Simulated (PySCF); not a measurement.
C3H8NO2Si2 (doublet)

```json
{"atom": "N", "x (Å)": "2.5396", "y (Å)": "0.5935", "z (Å)": "0.6398"}
{"atom": "C", "x (Å)": "2.2434", "y (Å)": "-0.2688", "z (Å)": "-0.3521"}
{"atom": "O", "x (Å)": "3.0367", "y (Å)": "-0.5683", "z (Å)": "-1.2220"}
{"atom": "Si", "x (Å)": "0.4607", "y (Å)": "-0.9878", "z (Å)": "-0.3358"}
{"atom": "C", "x (Å)": "-0.7361", "y (Å)": "-0.1115", "z (Å)": "-1.4186"}
{"atom": "C", "x (Å)": "-1.9391", "y (Å)": "0.4006", "z (Å)": "-0.7134"}
{"atom": "Si", "x (Å)": "-1.6424", "y (Å)": "0.1788", "z (Å)": "1.1662"}
{"atom": "O", "x (Å)": "-0.1981", "y (Å)": "-0.5711", "z (Å)": "1.1320"}
{"atom": "H", "x (Å)": "1.8792", "y (Å)": "0.7503", "z (Å)": "1.3802"}
{"atom": "H", "x (Å)": "3.4688", "y (Å)": "0.9806", "z (Å)": "0.7149"}
{"atom": "H", "x (Å)": "0.5178", "y (Å)": "-2.4472", "z (Å)": "-0.3488"}
{"atom": "H", "x (Å)": "-0.6248", "y (Å)": "0.1067", "z (Å)": "-2.4690"}
{"atom": "H", "x (Å)": "-2.1654", "y (Å)": "1.4250", "z (Å)": "-1.0220"}
{"atom": "H", "x (Å)": "-2.8111", "y (Å)": "-0.1850", "z (Å)": "-1.0263"}
{"atom": "H", "x (Å)": "-1.4368", "y (Å)": "1.4386", "z (Å)": "1.8763"}
{"atom": "H", "x (Å)": "-2.6000", "y (Å)": "-0.7255", "z (Å)": "1.7897"}
```

Geometry: GFN2-xTB.

Level of theory: UKS B3LYP, pcH-1 on C H N O Si, non-relativistic, mean-field spin-orbit, GIAO (PySCF 2.14.0, density-fitted response routines).

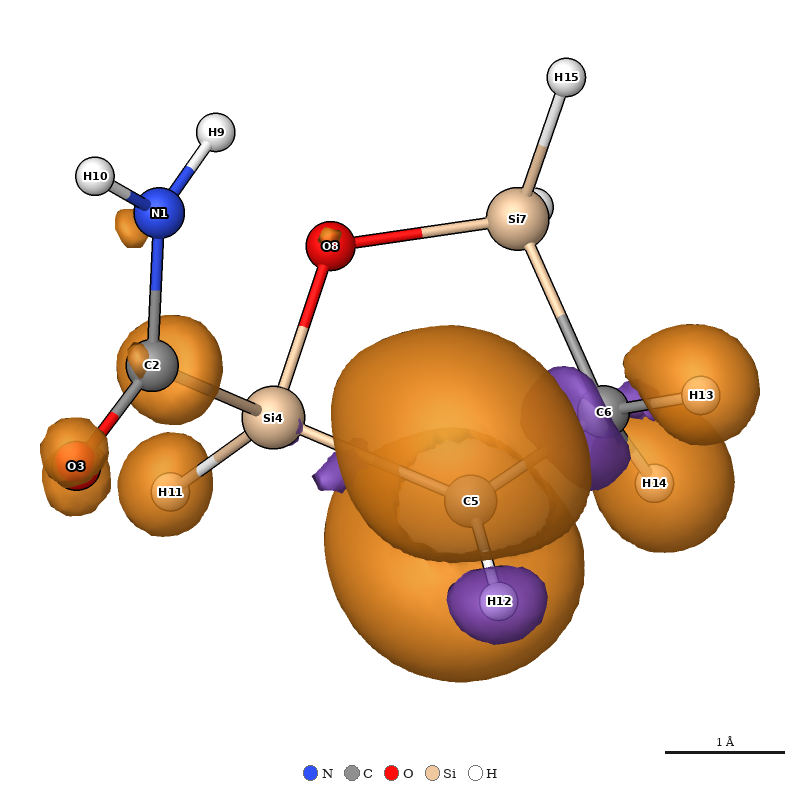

Figure 1. Isosurfaces of the spin density (α minus β) at +0.015 (orange) and −0.015 e/Å³ (purple), seen at a tilt.

**Where is the unpaired spin?**

The unpaired spin (1 electron) lies mostly on C5 (about 0.7), in electrons by Hirshfeld's partition.

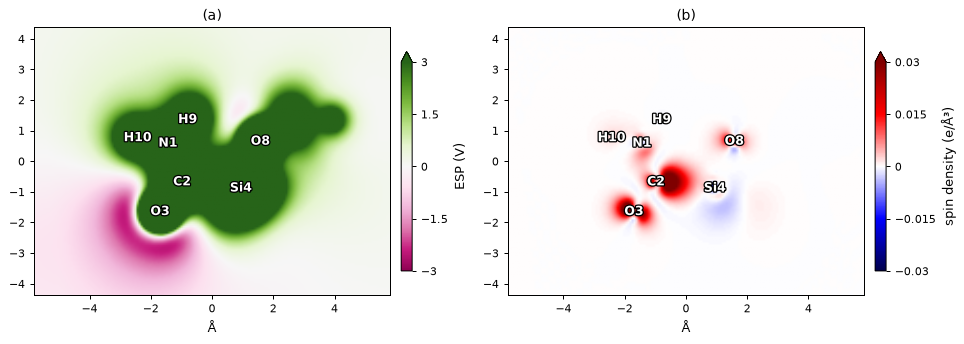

Figure 2. (a) electrostatic potential; (b) spin density (α minus β) on the plane of atoms C2, N1 and H9.

**Read the bonding off the picture.**

Atoms in the plane: N, C, O, Si and H.

In this plane, outside the dense part of the molecule, the potential is most negative (−2.5 V) near O3.

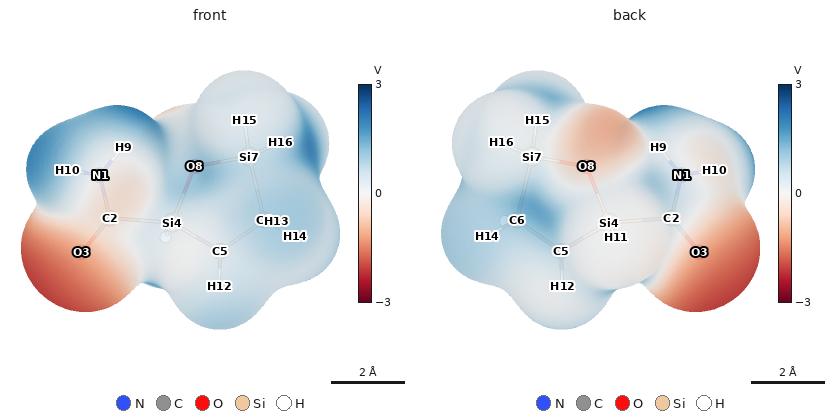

Figure 3. The molecular electrostatic potential painted on the density surface at 0.002 e/bohr³, seen from the front and from behind; red is negative and blue positive.

**Which sites attract a positive test charge, and which a negative one?**

A positive charge is drawn to the negative regions and a negative charge to the positive ones. The most negative region (about −2.0 V) lies over O3, the most positive (about +1.9 V) over Si7, H9 and H10. O3 is a likely acceptor of a hydrogen bond.

The PySCF run behind this (16 atoms in its input) needed 1.9 min of wall time on one thread of Arm Neoverse V2, with a peak memory of 1.1 GiB. The host was shared with other jobs.
